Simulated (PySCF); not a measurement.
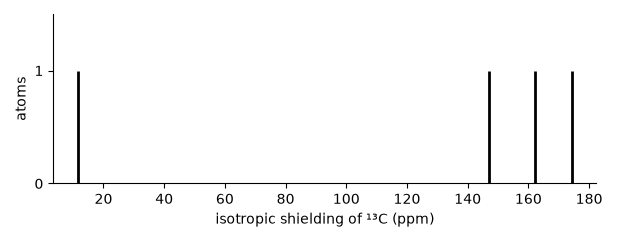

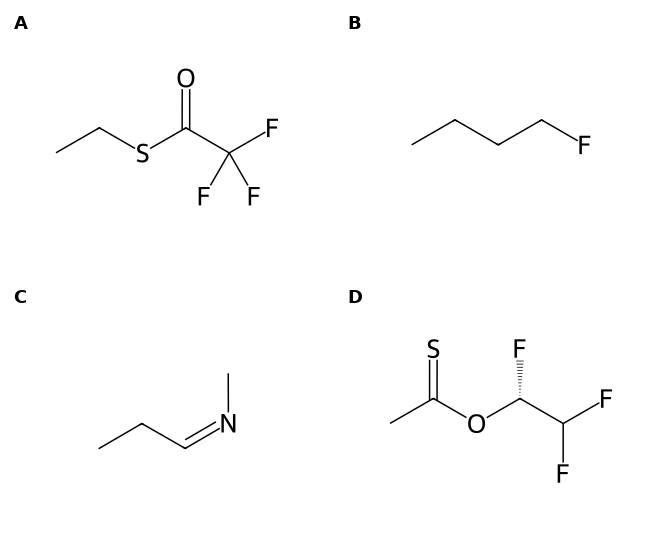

The sticks are computed shieldings of one of the molecules, for one fixed geometry (GFN2-xTB) with near-equal lines merged to their mean. Low shielding means a high chemical shift. Method: GIAO PBE0/pcSseg-1 NMR shielding, non-relativistic, gas phase (PySCF 2.14.0).

> Which molecule gives this pattern?

C, `CC/C=N\C`. Its 4 C atoms give lines at 11.6, 147.1, 162.2, 174.3 ppm.

Timing: 4 timed runs behind this (PBE0/pcSseg-1 NMR shielding; inputs of 14 atoms) took 8.2 to 28 s of wall time each, on one thread (processor not recorded).
